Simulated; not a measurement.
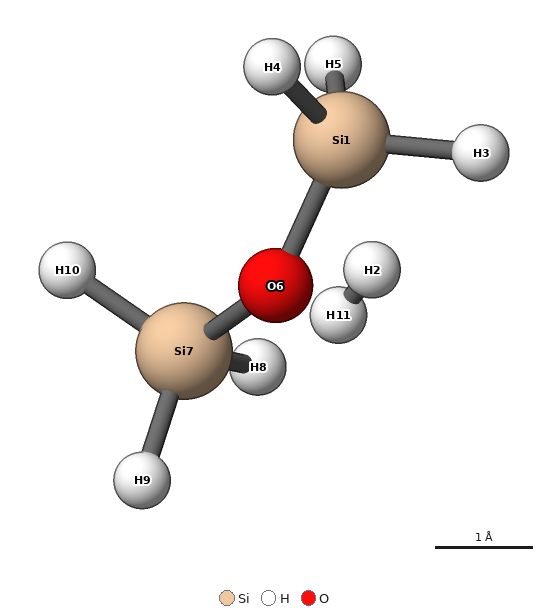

Fig. 1: The structure as given in the input (ball-and-stick view, seen at a tilt; atoms are numbered from 1 in the order of the input).

# Run report: Si2H8O, geometry relaxation

Si2H8O, computed with RKS PBE/6-31G*.

It belongs to a series of runs on one base structure; here: end point B relaxed. Figures and captions count atoms from 1; the log counts them from 0 in places.

What the program printed:
```
The last accepted step is kept in [file] (removed where the run ends without a failure and the disk answers)
Engine: dft, aarch64-unknown-linux-gnu
Functional definition: PBE
  parameter kappa = 0.804
  parameter beta = 0.06672455060314922
  exchange = pbe_x(kappa = kappa, mu = beta*pi^2/3)
  correlation = pbe_c(beta = beta)
915 factors; their error is unknown
mean field evaluation 1: about -17915.8164 eV, gradient 5.4e1 eV
mean field evaluation 2: about -17884.0564 eV, gradient 1.3e2 eV
mean field evaluation 4: about -17921.1072 eV, gradient 2.5e0 eV
mean field evaluation 8: about -17921.0550 eV, gradient 2.7e-2 eV
mean field -17921.05501518 eV, -658.5866244804 hartree, gradient 4.6e-5 eV, S^2 0.000000; 0 other end points of the search recorded, 0 dependent functions left out
the calculation of the forces begins
reference -17921.05505469 eV, -658.5866259323 hartree; 22, 22 occupied and 47, 47 virtual orbitals, 915 factors
relax step   1: F+E_penalty+E_count = -17921.05501518 eV  Δ(F+E_penalty+E_count) = +0.000e0 eV  max|allowed force component| = 1.397e0 eV/Å  Δτ_max = 0.0000 Å  (22 SCF iters, accepted)
these checks for a lower state are left out or cut short: starts, cluster_reference, orbital_swaps, neighbouring_geometries, increment
915 factors; their error is unknown
mean field evaluation 16: about -17921.2261 eV, gradient 1.3e-2 eV
mean field -17921.15166322 eV, -658.5901762305 hartree, gradient 6.3e-5 eV, S^2 0.000000; 0 other end points of the search recorded, 0 dependent functions left out
[... from here on the field's lines of each further geometry are left out, up to the last ...]
relax step   2: F+E_penalty+E_count = -17921.15166322 eV  Δ(F+E_penalty+E_count) = -9.665e-2 eV  max|allowed force component| = 1.294e-1 eV/Å  Δτ_max = 0.1971 Å  (21 SCF iters, accepted)
relax step   3: F+E_penalty+E_count = -17921.18691250 eV  Δ(F+E_penalty+E_count) = -3.525e-2 eV  max|allowed force component| = 1.951e-1 eV/Å  Δτ_max = 0.1929 Å  (21 SCF iters, accepted)
relax step   4: F+E_penalty+E_count = -17921.20506760 eV  Δ(F+E_penalty+E_count) = -1.816e-2 eV  max|allowed force component| = 1.211e-1 eV/Å  Δτ_max = 0.2000 Å  (22 SCF iters, accepted)
relax step   5: F+E_penalty+E_count = -17921.20674869 eV  Δ(F+E_penalty+E_count) = -1.681e-3 eV  max|allowed force component| = 1.781e-1 eV/Å  Δτ_max = 0.1110 Å  (23 SCF iters, accepted)
relax step   6: F+E_penalty+E_count = -17921.20982114 eV  Δ(F+E_penalty+E_count) = -3.072e-3 eV  max|allowed force component| = 2.674e-1 eV/Å  Δτ_max = 0.1484 Å  (23 SCF iters, accepted)
relax step   7: F+E_penalty+E_count = -17921.21675278 eV  Δ(F+E_penalty+E_count) = -6.932e-3 eV  max|allowed force component| = 9.059e-2 eV/Å  Δτ_max = 0.1149 Å  (23 SCF iters, accepted)
relax step   8: F+E_penalty+E_count = -17921.16078487 eV  Δ(F+E_penalty+E_count) = +5.597e-2 eV  max|allowed force component| = 1.227e0 eV/Å  Δτ_max = 0.1926 Å  (25 SCF iters, rejected (line search))
relax step   9: F+E_penalty+E_count = -17921.21891122 eV  Δ(F+E_penalty+E_count) = -2.158e-3 eV  max|allowed force component| = 1.535e-2 eV/Å  Δτ_max = 0.0783 Å  (22 SCF iters, accepted)
relax step  10: F+E_penalty+E_count = -17921.22012275 eV  Δ(F+E_penalty+E_count) = -1.212e-3 eV  max|allowed force component| = 1.207e-1 eV/Å  Δτ_max = 0.0975 Å  (22 SCF iters, accepted)
relax step  11: F+E_penalty+E_count = -17921.22097232 eV  Δ(F+E_penalty+E_count) = -8.496e-4 eV  max|allowed force component| = 8.384e-2 eV/Å  Δτ_max = 0.0373 Å  (21 SCF iters, accepted)
relax step  12: F+E_penalty+E_count = -17921.22363752 eV  Δ(F+E_penalty+E_count) = -2.665e-3 eV  max|allowed force component| = 6.176e-2 eV/Å  Δτ_max = 0.1852 Å  (21 SCF iters, accepted)
relax step  13: F+E_penalty+E_count = -17921.22433494 eV  Δ(F+E_penalty+E_count) = -6.974e-4 eV  max|allowed force component| = 1.385e-1 eV/Å  Δτ_max = 0.1262 Å  (21 SCF iters, accepted)
relax step  14: F+E_penalty+E_count = -17921.22563435 eV  Δ(F+E_penalty+E_count) = -1.299e-3 eV  max|allowed force component| = 1.831e-1 eV/Å  Δτ_max = 0.0301 Å  (21 SCF iters, accepted)
relax step  15: F+E_penalty+E_count = -17921.22891580 eV  Δ(F+E_penalty+E_count) = -3.281e-3 eV  max|allowed force component| = 1.763e-2 eV/Å  Δτ_max = 0.0523 Å  (21 SCF iters, accepted)
relax step  16: F+E_penalty+E_count = -17921.23088888 eV  Δ(F+E_penalty+E_count) = -1.973e-3 eV  max|allowed force component| = 4.373e-2 eV/Å  Δτ_max = 0.0982 Å  (21 SCF iters, accepted)
relax step  17: F+E_penalty+E_count = -17921.22714163 eV  Δ(F+E_penalty+E_count) = +3.747e-3 eV  max|allowed force component| = 1.871e-1 eV/Å  Δτ_max = 0.1907 Å  (24 SCF iters, rejected (line search))
relax step  18: F+E_penalty+E_count = -17921.23216414 eV  Δ(F+E_penalty+E_count) = -1.275e-3 eV  max|allowed force component| = 6.251e-2 eV/Å  Δτ_max = 0.0819 Å  (21 SCF iters, accepted)
relax step  19: F+E_penalty+E_count = -17921.23250254 eV  Δ(F+E_penalty+E_count) = -3.384e-4 eV  max|allowed force component| = 7.474e-2 eV/Å  Δτ_max = 0.0925 Å  (23 SCF iters, accepted)
relax step  20: F+E_penalty+E_count = -17921.23323499 eV  Δ(F+E_penalty+E_count) = -7.324e-4 eV  max|allowed force component| = 4.618e-2 eV/Å  Δτ_max = 0.0108 Å  (21 SCF iters, accepted)
relax step  21: F+E_penalty+E_count = -17921.23399091 eV  Δ(F+E_penalty+E_count) = -7.559e-4 eV  max|allowed force component| = 8.140e-3 eV/Å  Δτ_max = 0.0296 Å  (22 SCF iters, accepted)
the calculation of the forces begins
reference -17921.23443361 eV, -658.5932179862 hartree; 22, 22 occupied and 47, 47 virtual orbitals, 915 factors
relax step  22: F+E_penalty+E_count = -17921.23439279 eV  Δ(F+E_penalty+E_count) = -4.019e-4 eV  max|allowed force component| = 2.003e-2 eV/Å  Δτ_max = 0.0764 Å  (22 SCF iters, accepted)
915 factors; their error is unknown
mean field evaluation 128: about -17882.8413 eV, gradient 1.4e2 eV
```

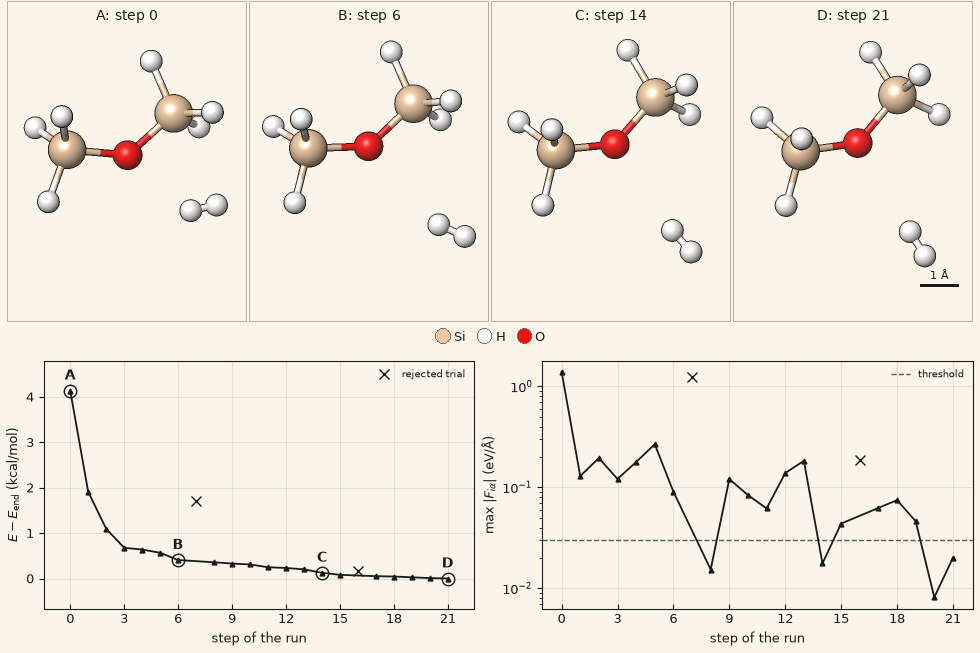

Fig. 2: Frames of the relaxation (ball-and-stick view, seen at a tilt) above the curves, on which the letters mark them (the first geometry is step 0 here and step 1 in the log).

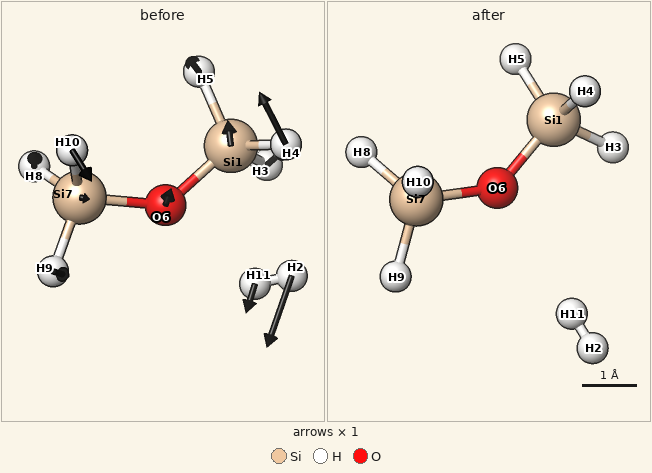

Fig. 3: Before (left) and after (right) the relaxation, at one scale (ball-and-stick view, seen at a tilt). The black arrows give the displacements, at true length. Over 21 geometry steps the energy falls by 4.14 kcal/mol. Largest force component: 1.4 eV/Å at the start, 0.02 eV/Å at the end. The line search rejected the trial steps at points 7, 16 (counted from 0) and went back. H2 moves most after the best rigid fit: 1.46 Å. By element the largest moves are H 1.46 Å, Si 0.51 Å, O 0.39 Å. Among the contacts that change: H2–H11 0.714 → 0.751 Å, Si1–O6 1.678 → 1.672 Å, Si1–H5 1.508 → 1.503 Å. Among the angles that change: Si1–O6–Si7 134.1° → 137.3°, H3–Si1–O6 110.2° → 107.7°. (Atoms are counted from 1 in the order of the input.)

```
mean field -17921.23439279 eV, -658.5932164860 hartree, gradient 7.2e-5 eV, S^2 0.000000; 1 other end points of the search recorded, 0 dependent functions left out
the calculation of the forces begins
reference -17921.23443361 eV, -658.5932179862 hartree; 22, 22 occupied and 47, 47 virtual orbitals, 915 factors
Total energy: -17921.23443361 eV, -658.5932179862 hartree
Atom 0 at    -0.159043    -0.315701    -0.855054 Å, force    -0.019153    -0.000613     0.000784 eV/Å
Atom 1 at    -0.815308     0.826429     3.282260 Å, force     0.000368     0.002204     0.002762 eV/Å
Atom 2 at     1.101375    -0.321855    -0.047224 Å, force    -0.014225     0.006253    -0.014990 eV/Å
Atom 3 at    -0.320960     1.020806    -1.524399 Å, force     0.008156    -0.020035     0.017474 eV/Å
Atom 4 at    -0.075567    -1.370877    -1.922794 Å, force     0.007001     0.005952     0.010375 eV/Å
Atom 5 at    -1.431299    -0.622444     0.184970 Å, force     0.007130     0.006549    -0.016816 eV/Å
Atom 6 at    -3.064114    -0.956904     0.064091 Å, force     0.004877    -0.004251    -0.001131 eV/Å
Atom 7 at    -3.301310    -2.155817    -0.811221 Å, force     0.002017     0.009465     0.007598 eV/Å
Atom 8 at    -3.573384    -1.238443     1.442859 Å, force     0.000071     0.002311    -0.010024 eV/Å
Atom 9 at    -3.813583     0.208863    -0.516820 Å, force     0.003466    -0.004980     0.006203 eV/Å
Atom 10 at    -0.939707     0.493145     2.620529 Å, force     0.000292    -0.002854    -0.002234 eV/Å
Dipole moment:    -0.038717    -0.013150    -0.138110 e Å
```

Trajectory as extended XYZ (Å, eV, eV/Å), 9 of the 22 frames kept, from step=1 to step=22:
```
11
Properties=species:S:1:pos:R:3:forces:R:3 step=1 energy=-17921.05502
Si   -0.2866   -0.1290   -0.3770   -0.0372  -0.0915  -0.2344
H    -0.0173    0.7697    2.1243    1.3971   0.6966   0.2209
H     0.8974   -0.7388    0.3106   -0.0423   0.0099  -0.0340
H    -0.1094    1.3603   -0.4522   -0.0040  -0.0662   0.0015
H    -0.3568   -0.6743   -1.7815    0.0035   0.0341   0.0592
O    -1.6975   -0.5190    0.4434   -0.0247  -0.0733  -0.1979
Si   -3.1899   -1.1117   -0.0256   -0.0052   0.0030   0.0102
H    -3.0854   -2.5292   -0.5112   -0.0004   0.0020  -0.0028
H    -4.0851   -1.0657    1.1728    0.0003  -0.0045   0.0000
H    -3.7910   -0.2788   -1.1227    0.0008  -0.0040   0.0010
H    -0.6713    0.4836    2.1365   -1.2879  -0.5060   0.1763
11
Properties=species:S:1:pos:R:3:forces:R:3 step=4 energy=-17921.20507
Si   -0.2930   -0.1873   -0.5292    0.0614  -0.0142  -0.1211
H     0.0060    0.9692    2.6702    0.0046   0.0156   0.0352
H     0.8837   -0.8035    0.1612    0.0097   0.0029  -0.0082
H    -0.1103    1.2982   -0.5979    0.0089   0.0145   0.0079
H    -0.3737   -0.7192   -1.9378    0.0040   0.0071   0.0655
O    -1.6788   -0.5568    0.3272   -0.0704  -0.0361  -0.0343
Si   -3.1984   -1.1297   -0.0676   -0.0574  -0.0156   0.0011
H    -3.1428   -2.5505   -0.5546    0.0273   0.0135   0.0136
H    -4.0360   -1.0671    1.1697   -0.0087  -0.0011   0.0116
H    -3.8429   -0.3005   -1.1438    0.0219   0.0114   0.0170
H    -0.6067    0.6146    2.4197   -0.0014   0.0021   0.0117
11
Properties=species:S:1:pos:R:3:forces:R:3 step=6 energy=-17921.20982
Si   -0.2889   -0.1977   -0.5941   -0.0344   0.0101  -0.0116
H    -0.0647    1.0614    2.8552    0.2428   0.2674   0.1768
H     0.8783   -0.7716    0.1479   -0.0009  -0.0074  -0.0021
H    -0.1078    1.2861   -0.7195   -0.0027  -0.0097  -0.0026
H    -0.3409   -0.7952   -1.9726    0.0218  -0.0029  -0.0100
O    -1.6919   -0.5354    0.2475    0.0355   0.0047   0.0240
Si   -3.2187   -1.1239   -0.0836    0.0706   0.0210   0.0047
H    -3.1440   -2.5433   -0.5684   -0.0344  -0.0053  -0.0092
H    -4.0124   -1.0708    1.1834   -0.0098  -0.0048   0.0006
H    -3.8965   -0.2910   -1.1333   -0.0364  -0.0125  -0.0087
H    -0.5054    0.5486    2.5546   -0.2522  -0.2605  -0.1619
11
Properties=species:S:1:pos:R:3:forces:R:3 step=9 energy=-17921.21891
Si   -0.2551   -0.2207   -0.6538   -0.0093  -0.0032   0.0084
H    -0.1818    1.0030    2.9917   -0.0061  -0.0045   0.0017
H     0.9367   -0.7388    0.0897    0.0003   0.0026  -0.0006
H    -0.1245    1.2637   -0.8237    0.0013   0.0018  -0.0060
H    -0.2982   -0.8570   -2.0155   -0.0042  -0.0048   0.0019
O    -1.6299   -0.5794    0.2253    0.0135  -0.0030  -0.0153
Si   -3.1891   -1.1057   -0.0557    0.0063   0.0046   0.0059
H    -3.1947   -2.5108   -0.5860   -0.0003  -0.0005  -0.0042
H    -3.9244   -1.0674    1.2469    0.0015  -0.0010   0.0032
H    -3.8951   -0.2246   -1.0472   -0.0015   0.0034   0.0009
H    -0.6368    0.6049    2.5456   -0.0014   0.0045   0.0041
11
Properties=species:S:1:pos:R:3:forces:R:3 step=11 energy=-17921.22097
Si   -0.2447   -0.2379   -0.6940   -0.0070  -0.0030   0.0071
H    -0.2686    0.9762    3.0900   -0.0756  -0.0546  -0.0828
H     0.9674   -0.7190    0.0425   -0.0094   0.0081  -0.0059
H    -0.1307    1.2408   -0.9235   -0.0002  -0.0132  -0.0025
H    -0.3154   -0.9264   -2.0300    0.0019   0.0037   0.0177
O    -1.5972   -0.5766    0.2293    0.0752   0.0181  -0.0192
Si   -3.1625   -1.0870   -0.0404   -0.0705  -0.0152  -0.0002
H    -3.1842   -2.4754   -0.6147    0.0011   0.0083   0.0015
H    -3.8760   -1.0848    1.2756    0.0101  -0.0018  -0.0097
H    -3.8815   -0.1732   -0.9934    0.0045  -0.0022   0.0102
H    -0.6997    0.6305    2.5758    0.0701   0.0518   0.0838
11
Properties=species:S:1:pos:R:3:forces:R:3 step=14 energy=-17921.22563
Si   -0.2011   -0.2717   -0.7931   -0.0042   0.0351   0.0219
H    -0.5684    0.9025    3.2350   -0.0883  -0.0918  -0.1831
H     1.0489   -0.6217   -0.0443   -0.0277  -0.0017  -0.0191
H    -0.1422    1.1808   -1.1845   -0.0197  -0.0883  -0.0029
H    -0.2866   -1.1123   -2.0417    0.0038   0.0461   0.0574
O    -1.5098   -0.5548    0.2124    0.0096  -0.0082  -0.0732
Si   -3.1031   -1.0252    0.0163   -0.0082   0.0123   0.0047
H    -3.1862   -2.3664   -0.6606    0.0016   0.0389   0.0151
H    -3.7193   -1.1161    1.3792    0.0173   0.0026  -0.0405
H    -3.8713   -0.0294   -0.8121    0.0290  -0.0345   0.0372
H    -0.8538    0.5815    2.6106    0.0869   0.0896   0.1826
11
Properties=species:S:1:pos:R:3:forces:R:3 step=17 energy=-17921.22714 accepted=F
Si   -0.1478   -0.3055   -0.8567    0.1871   0.0385  -0.1452
H    -0.8201    0.8416    3.2536   -0.0280  -0.0791  -0.1312
H     1.1082   -0.3867   -0.0247   -0.1723   0.0239  -0.1277
H    -0.2595    1.0716   -1.4742    0.0283  -0.1772   0.0826
H    -0.0778   -1.3249   -1.9732    0.0062   0.1218   0.1286
O    -1.4425   -0.6132    0.1446   -0.1492  -0.0076   0.0654
Si   -3.0753   -0.9637    0.0693   -0.0388  -0.0102  -0.0561
H    -3.3122   -2.2043   -0.7599    0.0102   0.1188   0.0879
H    -3.5534   -1.1943    1.4744    0.0244   0.0077  -0.1046
H    -3.8596    0.1746   -0.5436    0.1029  -0.1164   0.0693
H    -0.9528    0.4721    2.6077    0.0290   0.0798   0.1311
11
Properties=species:S:1:pos:R:3:forces:R:3 step=19 energy=-17921.23250
Si   -0.1528   -0.3053   -0.8541    0.0678   0.0275  -0.0268
H    -0.8042    0.8415    3.2523   -0.0075  -0.0203  -0.0322
H     1.0985   -0.3915   -0.0296   -0.0606  -0.0011  -0.0527
H    -0.2545    1.0727   -1.4529    0.0045  -0.0747   0.0105
H    -0.0900   -1.3158   -1.9702    0.0050   0.0539   0.0461
O    -1.4474   -0.6101    0.1521   -0.0675  -0.0127   0.0297
Si   -3.0766   -0.9686    0.0654    0.0065   0.0081  -0.0302
H    -3.3055   -2.2087   -0.7569    0.0019   0.0431   0.0338
H    -3.5667   -1.1945    1.4629    0.0071  -0.0024  -0.0365
H    -3.8520    0.1628   -0.5560    0.0347  -0.0419   0.0257
H    -0.9418    0.4847    2.6043    0.0081   0.0205   0.0325
11
Properties=species:S:1:pos:R:3:forces:R:3 step=22 energy=-17921.23439
Si   -0.1590   -0.3157   -0.8551   -0.0192  -0.0006   0.0008
H    -0.8153    0.8264    3.2823    0.0004   0.0022   0.0028
H     1.1014   -0.3219   -0.0472   -0.0142   0.0063  -0.0150
H    -0.3210    1.0208   -1.5244    0.0082  -0.0200   0.0175
H    -0.0756   -1.3709   -1.9228    0.0070   0.0060   0.0104
O    -1.4313   -0.6224    0.1850    0.0071   0.0065  -0.0168
Si   -3.0641   -0.9569    0.0641    0.0049  -0.0043  -0.0011
H    -3.3013   -2.1558   -0.8112    0.0020   0.0095   0.0076
H    -3.5734   -1.2384    1.4429    0.0001   0.0023  -0.0100
H    -3.8136    0.2089   -0.5168    0.0035  -0.0050   0.0062
H    -0.9397    0.4931    2.6205    0.0003  -0.0029  -0.0022
```

The run was set up as follows.

Input:
```yaml
crystal:
  periodic: [false, false, false]
  atoms:
    - { symbol: Si, position_ang: [-0.286559, -0.129023, -0.37696] }
    - { symbol: H, position_ang: [-0.017281, 0.769698, 2.12426] }
    - { symbol: H, position_ang: [0.897396, -0.738798, 0.310554] }
    - { symbol: H, position_ang: [-0.109425, 1.360315, -0.452246] }
    - { symbol: H, position_ang: [-0.356764, -0.674261, -1.781487] }
    - { symbol: O, position_ang: [-1.697542, -0.519031, 0.443376] }
    - { symbol: Si, position_ang: [-3.189882, -1.111657, -0.025633] }
    - { symbol: H, position_ang: [-3.085421, -2.529151, -0.511157] }
    - { symbol: H, position_ang: [-4.085136, -1.065662, 1.172771] }
    - { symbol: H, position_ang: [-3.790998, -0.278799, -1.122747] }
    - { symbol: H, position_ang: [-0.671288, 0.483569, 2.136468] }
basis:
  gaussian: { orbitals: "6-31G*" }
hamiltonian:
  xc: pbe
relax:
  f_tol: 0.03
  max_steps: 50
```

Launched with:
```bash
dft run input.yaml --threads 1 --pin off --max-ram 2048MiB --backend cpu --events-out ev --progress --plain --runs-dir out
```

Summary:

- outcome: converged
- total energy: −17921.2344 eV
- mean-field energy: −17921.2344 eV
- largest force (length of the vector) at the end: 0.028 eV/Å
- hardware: 1 thread of Arm Neoverse V1, 24 GiB of memory available, shared host
- wall time: 50 s
- peak memory: 0.11 GiB
